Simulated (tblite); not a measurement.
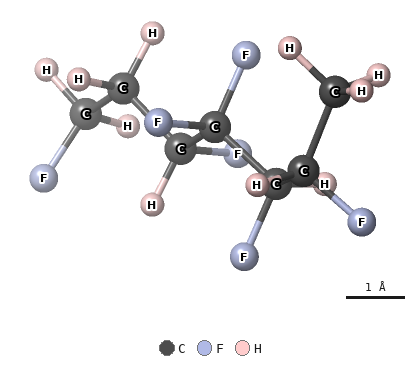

The starting structure (ball-and-stick view, seen at a tilt). Bond lengths as drawn: C–C 1.51 to 1.53 Å, C–F 1.36 to 1.38 Å and C–H 1.08 to 1.11 Å.

## C$_{7}$H$_{10}$F$_{6}$: geometry relaxation (part 1 of 2)

- system: C$_{7}$H$_{10}$F$_{6}$
- method: GFN2-xTB geometry optimisation, gas phase (tblite 0.8.0)

Input file
```
{"job": {"xc": "GFN2-xTB", "basis": "xTB", "kind": "relax"}, "charge": 0, "multiplicity": 1}
C      3.167500     0.822500     0.122600
C      2.645600    -0.597500     0.197200
F      3.516900    -1.372800    -0.534700
C      1.241200    -0.821500    -0.342300
F      0.917500    -2.142600    -0.090900
C      0.188900     0.052500     0.323000
F      0.309100    -0.022000     1.675800
F      0.420200     1.361600     0.006500
C     -1.217200    -0.340000    -0.088100
F     -1.327900    -0.268700    -1.446100
C     -2.267200     0.603800     0.503700
C     -3.667400     0.137200     0.157400
F     -3.881000    -1.070300     0.744600
H      2.640400     1.484800     0.818000
H      3.044700     1.228100    -0.889900
H      4.224200     0.857500     0.375700
H      2.726500    -0.966500     1.238800
H      1.237800    -0.696000    -1.420200
H     -1.432900    -1.366000     0.217100
H     -2.151700     0.638300     1.601400
H     -2.123400     1.625000     0.118100
H     -4.415000     0.835900     0.548100
H     -3.801700     0.043400    -0.910800
```

The first line tells a small driver script what to run in tblite; the rest is the geometry in Å.

Run on 1 CPU thread, shared host.

Command:
```bash
OMP_NUM_THREADS=1 python <driver script> task.json out
```

What the program printed
```
step      E/eV     max force
  0   -1319.57426    1.079
  1   -1319.63406    0.457
  2   -1319.64757    0.156
  3   -1319.65184    0.121
  4   -1319.65485    0.099
  5   -1319.65637    0.076
  6   -1319.65770    0.078
  7   -1319.65876    0.074
  8   -1319.65962    0.054
  9   -1319.66023    0.052
 10   -1319.66077    0.049
 11   -1319.66139    0.058
 12   -1319.66210    0.050
 13   -1319.66274    0.061
 14   -1319.66324    0.066
 15   -1319.66372    0.062
 16   -1319.66427    0.049
 17   -1319.66478    0.041
 18   -1319.66513    0.043
 19   -1319.66535    0.039
 20   -1319.66535    0.039
 21   -1319.66547    0.034
 22   -1319.66584    0.030
 23   -1319.66593    0.031
 24   -1319.66618    0.034
 25   -1319.66633    0.031
 26   -1319.66657    0.034
 27   -1319.66680    0.034
 28   -1319.66705    0.034
 29   -1319.66730    0.037
 30   -1319.66756    0.039
 31   -1319.66781    0.040
 32   -1319.66804    0.030
 33   -1319.66827    0.032
 34   -1319.66851    0.036
 35   -1319.66875    0.035
 36   -1319.66897    0.037
 37   -1319.66922    0.034
 38   -1319.66953    0.045
 39   -1319.66988    0.043
 40   -1319.67020    0.035
 41   -1319.67046    0.037
 42   -1319.67070    0.037
 43   -1319.67100    0.048
 44   -1319.67137    0.043
 45   -1319.67174    0.050
 46   -1319.67206    0.040
 47   -1319.67232    0.037
 48   -1319.67255    0.033
 49   -1319.67270    0.023
 50   -1319.67280    0.018
 51   -1319.67288    0.022
 52   -1319.67299    0.031
 53   -1319.67314    0.030
 54   -1319.67330    0.027
 55   -1319.67344    0.024
 56   -1319.67359    0.029
 57   -1319.67379    0.039
 58   -1319.67407    0.043
 59   -1319.67445    0.054
 60   -1319.67491    0.054
 61   -1319.67537    0.046
 62   -1319.67580    0.046
 63   -1319.67619    0.044
 64   -1319.67656    0.041
 65   -1319.67693    0.045
 66   -1319.67729    0.048
 67   -1319.67765    0.046
 68   -1319.67796    0.041
 69   -1319.67810    0.029
 70   -1319.67826    0.020
 71   -1319.67832    0.018
 72   -1319.67840    0.016
 73   -1319.67846    0.017
 74   -1319.67854    0.017
 75   -1319.67860    0.019
 76   -1319.67865    0.019
 77   -1319.67869    0.017
 78   -1319.67873    0.017
 79   -1319.67878    0.014
 80   -1319.67882    0.014
 81   -1319.67885    0.015
 82   -1319.67888    0.015
 83   -1319.67892    0.014
 84   -1319.67896    0.014
 85   -1319.67901    0.015
 86   -1319.67905    0.015
 87   -1319.67911    0.017
 88   -1319.67918    0.018
 89   -1319.67926    0.019
 90   -1319.67932    0.019
 91   -1319.67938    0.017
 92   -1319.67944    0.014
 93   -1319.67948    0.013
 94   -1319.67951    0.010
 95   -1319.67953    0.008
 96   -1319.67954    0.007
 97   -1319.67955    0.007
 98   -1319.67956    0.005
 99   -1319.67957    0.005
100   -1319.67958    0.005
101   -1319.67958    0.005
102   -1319.67959    0.005
103   -1319.67959    0.004
104   -1319.67959    0.004
```

Trajectory as extended XYZ (Å, eV, eV/Å), 12 frames, from step=0 to step=104
```
23
Properties=species:S:1:pos:R:3:forces:R:3 step=0 energy=-1319.57426
C     3.1675    0.8225    0.1226   -0.3210   0.8150  -0.1300
C     2.6456   -0.5975    0.1972    0.8370   0.1620   0.6620
F     3.5169   -1.3728   -0.5347   -0.0810  -0.2600  -0.1680
C     1.2412   -0.8215   -0.3423    0.4740  -0.5850   0.1740
F     0.9175   -2.1426   -0.0909   -0.1720   0.2050  -0.0740
C     0.1889    0.0525    0.3230    0.2660   0.2470   0.0110
F     0.3091   -0.0220    1.6758   -0.0480   0.0890  -0.0540
F     0.4202    1.3616    0.0065   -0.1430  -0.1460   0.0760
C    -1.2172   -0.3400   -0.0881   -0.9570   0.3460   0.3290
F    -1.3279   -0.2687   -1.4461    0.2650  -0.1330  -0.4360
C    -2.2672    0.6038    0.5037    0.2190   0.5790   0.5100
C    -3.6674    0.1372    0.1574    0.0160   0.4700   0.3060
F    -3.8810   -1.0703    0.7446   -0.2440  -0.3840   0.0480
H     2.6404    1.4848    0.8180    0.1080  -0.2400  -0.1520
H     3.0447    1.2281   -0.8899    0.0350  -0.1450   0.2380
H     4.2242    0.8575    0.3757   -0.0230  -0.2060  -0.0190
H     2.7265   -0.9665    1.2388   -0.1950  -0.0260  -0.2620
H     1.2378   -0.6960   -1.4202   -0.1440   0.1080  -0.3620
H    -1.4329   -1.3660    0.2171    0.1070  -0.1960  -0.0070
H    -2.1517    0.6383    1.6014   -0.0040  -0.0940  -0.3720
H    -2.1234    1.6250    0.1181    0.0460  -0.3180   0.0170
H    -4.4150    0.8359    0.5481   -0.0180  -0.0450   0.0830
H    -3.8017    0.0434   -0.9108   -0.0220  -0.2450  -0.4180
23
Properties=species:S:1:pos:R:3:forces:R:3 step=9 energy=-1319.66023
C     3.1699    0.8373    0.1221    0.0140   0.0120   0.0010
C     2.6798   -0.5977    0.2091    0.0340   0.0140   0.0120
F     3.5282   -1.3919   -0.5345   -0.0200  -0.0100  -0.0140
C     1.2641   -0.8251   -0.3407    0.0330   0.0080   0.0000
F     0.9045   -2.1291   -0.1004   -0.0190  -0.0050  -0.0180
C     0.1934    0.0592    0.3209   -0.0030  -0.0050  -0.0070
F     0.3067   -0.0031    1.6745    0.0150   0.0400  -0.0020
F     0.4027    1.3641    0.0027   -0.0020   0.0090  -0.0060
C    -1.2387   -0.3324   -0.0831   -0.0130  -0.0090  -0.0030
F    -1.2973   -0.2857   -1.4575   -0.0030   0.0000   0.0050
C    -2.2715    0.6187    0.5140   -0.0370  -0.0190  -0.0030
C    -3.6796    0.1513    0.1683   -0.0100  -0.0320  -0.0110
F    -3.9179   -1.0747    0.7388    0.0010   0.0080   0.0410
H     2.6394    1.4753    0.8204    0.0040  -0.0180   0.0310
H     3.0406    1.2262   -0.8848   -0.0050  -0.0130  -0.0120
H     4.2288    0.8536    0.3689   -0.0020  -0.0080  -0.0070
H     2.7279   -0.9808    1.2360   -0.0020  -0.0140   0.0200
H     1.2373   -0.6810   -1.4280    0.0100   0.0360   0.0020
H    -1.4319   -1.3699    0.2137    0.0130  -0.0090   0.0110
H    -2.1430    0.6361    1.5969    0.0100  -0.0110   0.0090
H    -2.1129    1.6224    0.1168   -0.0240  -0.0170  -0.0110
H    -4.4384    0.8341    0.5627    0.0380   0.0080  -0.0350
H    -3.7968    0.0203   -0.9117   -0.0310   0.0360  -0.0040
23
Properties=species:S:1:pos:R:3:forces:R:3 step=18 energy=-1319.66513
C     3.1780    0.8289    0.1292    0.0070   0.0070   0.0010
C     2.6876   -0.6054    0.2160    0.0000   0.0140   0.0040
F     3.5237   -1.4036   -0.5376   -0.0080   0.0090   0.0100
C     1.2705   -0.8104   -0.3388    0.0030  -0.0060  -0.0130
F     0.8976   -2.1154   -0.1289   -0.0040  -0.0190  -0.0090
C     0.1956    0.0718    0.3197   -0.0090   0.0050  -0.0120
F     0.3160    0.0362    1.6735   -0.0050   0.0020  -0.0090
F     0.3917    1.3736   -0.0195    0.0130   0.0130  -0.0120
C    -1.2351   -0.3396   -0.0801   -0.0170   0.0040  -0.0040
F    -1.2930   -0.2988   -1.4545   -0.0020  -0.0080  -0.0020
C    -2.2771    0.6050    0.5111   -0.0290   0.0000  -0.0080
C    -3.6892    0.1467    0.1699   -0.0070  -0.0230  -0.0030
F    -3.9440   -1.0669    0.7575   -0.0100   0.0010   0.0230
H     2.6516    1.4577    0.8393    0.0140   0.0050   0.0060
H     3.0322    1.2175   -0.8759   -0.0030   0.0160   0.0050
H     4.2402    0.8512    0.3593   -0.0030  -0.0210   0.0100
H     2.7369   -0.9935    1.2411   -0.0090  -0.0130   0.0010
H     1.2559   -0.6410   -1.4228   -0.0030   0.0050  -0.0160
H    -1.4175   -1.3784    0.2200    0.0120   0.0030   0.0160
H    -2.1449    0.6238    1.5940   -0.0130   0.0200  -0.0070
H    -2.1303    1.6071    0.1062    0.0380   0.0060   0.0190
H    -4.4340    0.8503    0.5550    0.0210  -0.0190  -0.0060
H    -3.8172    0.0102   -0.9085    0.0150   0.0000   0.0070
23
Properties=species:S:1:pos:R:3:forces:R:3 step=28 energy=-1319.66705
C     3.1791    0.8289    0.1365    0.0120   0.0130   0.0000
C     2.6808   -0.6031    0.2146    0.0120  -0.0010   0.0050
F     3.5229   -1.3992   -0.5339    0.0000  -0.0090  -0.0090
C     1.2681   -0.8090   -0.3488    0.0000   0.0010  -0.0060
F     0.8955   -2.1151   -0.1429   -0.0050   0.0020  -0.0040
C     0.1955    0.0754    0.3104   -0.0120  -0.0040  -0.0090
F     0.3148    0.0418    1.6647    0.0260   0.0160  -0.0150
F     0.3965    1.3755   -0.0335   -0.0100  -0.0050   0.0030
C    -1.2358   -0.3393   -0.0793   -0.0200   0.0030   0.0100
F    -1.3034   -0.3105   -1.4537   -0.0050  -0.0040   0.0120
C    -2.2769    0.6066    0.5119   -0.0160   0.0070   0.0000
C    -3.6874    0.1439    0.1706   -0.0110  -0.0160   0.0010
F    -3.9435   -1.0630    0.7715    0.0120  -0.0150   0.0250
H     2.6647    1.4619    0.8511   -0.0100  -0.0160   0.0240
H     3.0351    1.2283   -0.8641   -0.0040   0.0020  -0.0150
H     4.2418    0.8349    0.3635    0.0180   0.0000   0.0090
H     2.7222   -0.9959    1.2381   -0.0070  -0.0060   0.0150
H     1.2553   -0.6384   -1.4328    0.0020   0.0130  -0.0050
H    -1.4111   -1.3757    0.2326    0.0000  -0.0030   0.0030
H    -2.1524    0.6301    1.5956    0.0220  -0.0140  -0.0040
H    -2.1194    1.6086    0.1110   -0.0210   0.0060  -0.0130
H    -4.4357    0.8466    0.5478    0.0120   0.0220  -0.0150
H    -3.8113   -0.0065   -0.9058    0.0050   0.0090  -0.0130
23
Properties=species:S:1:pos:R:3:forces:R:3 step=37 energy=-1319.66922
C     3.1848    0.8254    0.1518    0.0020   0.0160   0.0050
C     2.6737   -0.6032    0.2111    0.0330  -0.0040   0.0050
F     3.5207   -1.4001   -0.5300    0.0060  -0.0220  -0.0190
C     1.2660   -0.8011   -0.3680    0.0190  -0.0030  -0.0030
F     0.8909   -2.1077   -0.1711   -0.0130   0.0010  -0.0100
C     0.1956    0.0828    0.2935   -0.0050   0.0000  -0.0070
F     0.3350    0.0607    1.6464   -0.0150   0.0180  -0.0070
F     0.3886    1.3808   -0.0624    0.0030   0.0010  -0.0020
C    -1.2386   -0.3405   -0.0749   -0.0180   0.0090   0.0120
F    -1.3254   -0.3331   -1.4483    0.0280  -0.0100   0.0100
C    -2.2773    0.6088    0.5129   -0.0140   0.0160   0.0090
C    -3.6842    0.1366    0.1744   -0.0150   0.0010   0.0040
F    -3.9392   -1.0551    0.8050   -0.0170  -0.0100  -0.0020
H     2.6793    1.4479    0.8819   -0.0230   0.0030   0.0090
H     3.0413    1.2444   -0.8410   -0.0090  -0.0030  -0.0050
H     4.2488    0.8184    0.3755   -0.0010  -0.0070   0.0050
H     2.6982   -1.0008    1.2335    0.0040  -0.0160   0.0090
H     1.2593   -0.6245   -1.4508    0.0090   0.0150  -0.0080
H    -1.4108   -1.3715    0.2570    0.0180  -0.0030  -0.0110
H    -2.1474    0.6348    1.5956    0.0010   0.0060   0.0100
H    -2.1299    1.6103    0.1077    0.0170   0.0030  -0.0190
H    -4.4356    0.8489    0.5252   -0.0060   0.0140   0.0170
H    -3.7988   -0.0352   -0.9000   -0.0030  -0.0260  -0.0010
```

The GFN2-xTB geometry optimisation behind this (23 atoms in its input) took 1.2 s (wall time) on one thread of AMD EPYC 7B13. The machine was shared with other jobs.
